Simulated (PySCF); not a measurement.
## Electronic structure of C4H11ClS2Si in real space

```yaml
atoms:
  - { symbol: C, position_ang: [-2.6203, -1.1855, -0.8048] }
  - { symbol: C, position_ang: [-2.6681, 0.1319, -0.0377] }
  - { symbol: Si, position_ang: [-0.9619, 0.9305, 0.1760] }
  - { symbol: Cl, position_ang: [-1.0543, 2.5256, 1.4154] }
  - { symbol: S, position_ang: [0.3030, -0.5814, 1.0599] }
  - { symbol: C, position_ang: [1.7143, 0.4466, 1.5807] }
  - { symbol: S, position_ang: [2.6349, 1.2014, 0.2176] }
  - { symbol: C, position_ang: [3.2881, -0.3130, -0.5369] }
  - { symbol: H, position_ang: [-3.6174, -1.6111, -0.8956] }
  - { symbol: H, position_ang: [-1.9871, -1.9019, -0.2869] }
  - { symbol: H, position_ang: [-2.2189, -1.0361, -1.8040] }
  - { symbol: H, position_ang: [-3.3211, 0.8323, -0.5595] }
  - { symbol: H, position_ang: [-3.1207, -0.0439, 0.9403] }
  - { symbol: H, position_ang: [-0.3484, 1.3460, -1.0793] }
  - { symbol: H, position_ang: [2.3779, -0.2061, 2.1429] }
  - { symbol: H, position_ang: [1.3533, 1.2591, 2.2053] }
  - { symbol: H, position_ang: [3.7616, -0.0274, -1.4694] }
  - { symbol: H, position_ang: [2.4602, -0.9918, -0.7233] }
  - { symbol: H, position_ang: [4.0151, -0.7661, 0.1317] }
```

Geometry: GFN2-xTB.

These are results of PBE0/pcSseg-1, SCF density, gas phase, non-relativistic in PySCF, not measurements.

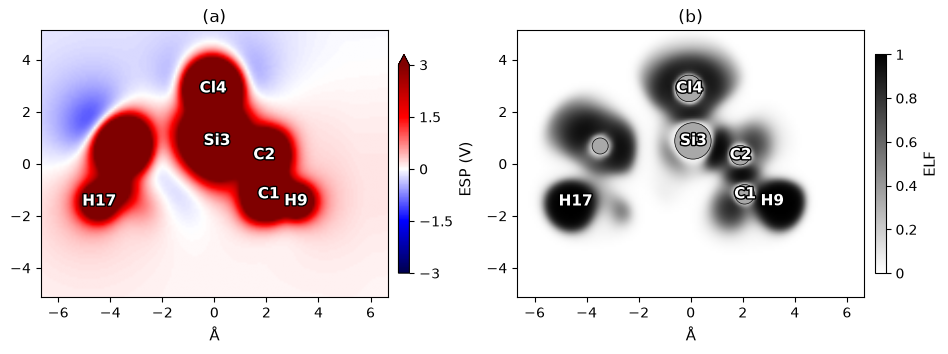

Figure 1. (a) electrostatic potential; (b) electron localisation function on the plane of atoms C2, Si3 and Cl4. Grey discs cover the atomic cores in the ELF map.

Q: What do the fields say about this system?

A: The section cuts through C, Si, Cl and H sites.
C–C (1.53 Å): the ELF peaks at about 0.95 between the atoms (localised, covalent bonding).
C–Si (1.90 Å): the ELF peaks at about 0.95 between the atoms: a covalent bond.
Si–Cl (2.02 Å): the ELF peaks at about 0.90 between the atoms: a shared but strongly polarised pair.
C–H (1.09 Å): the ELF climbs to about 1 towards the hydrogen, as it does in any bond to H: an ordinary covalent bond to hydrogen.
The ELF also peaks beside S7 and Cl4, away from the bonds: lone-pair regions.
In this plane, outside the dense part of the molecule, the potential is most negative (−1.0 V) near S7, which lies off the plane.

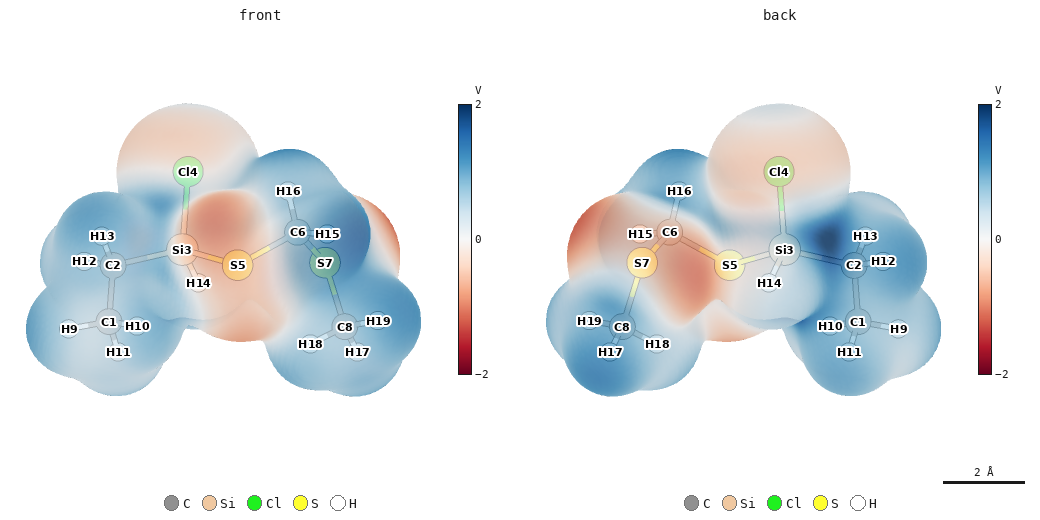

Figure 2. The electrostatic potential painted on the density surface at 0.004 e/bohr³, seen from the front and from behind; red is negative and blue positive.

Q: Which sites attract a positive test charge, and which a negative one?

A: A positive charge is drawn to the negative regions and a negative charge to the positive ones. The most negative region (about −1.1 V) lies over S7, the most positive (about +1.8 V) over Si3.

Q: What dipole moment does the calculation give?

A: Its dipole moment is 1.76 D.

Time and hardware: the PBE0/pcSseg-1 NMR shielding run behind this (19 atoms in its input) took 61 s (wall time) on one thread of Arm Neoverse V1, with a peak memory of 1.1 GiB. The host was shared with other jobs.
